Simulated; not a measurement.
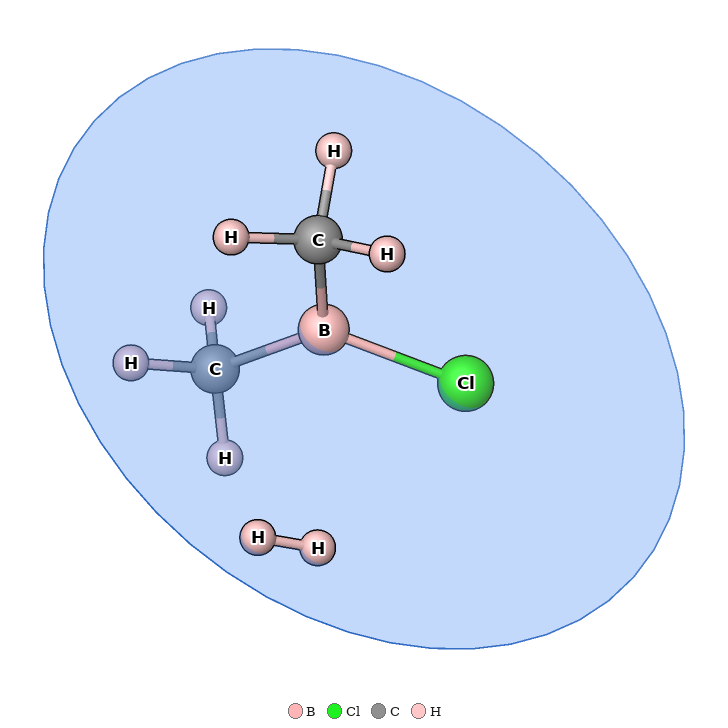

All proper rotation axes (lines) and mirror planes (discs) of the structure are drawn in. Depth is shown by fading: the farther an atom, the more it takes the colour of the background. Computed geometry: PBE0-D4/def2-TZVP optimisation. No frequency run is at hand to confirm it as a minimum.

Q: Name the symmetry elements and the point group.

A: It has 1 mirror plane. Point group Cs. The group has 2 operations. The geometry is achiral, and symmetry allows a dipole moment.

Run time: a run of the PBE0-D4/def2-TZVP calculation behind this (12 atoms in its input) needed 52 s on 4 threads of Arm Neoverse V1. The host was shared, and the program was a development build.
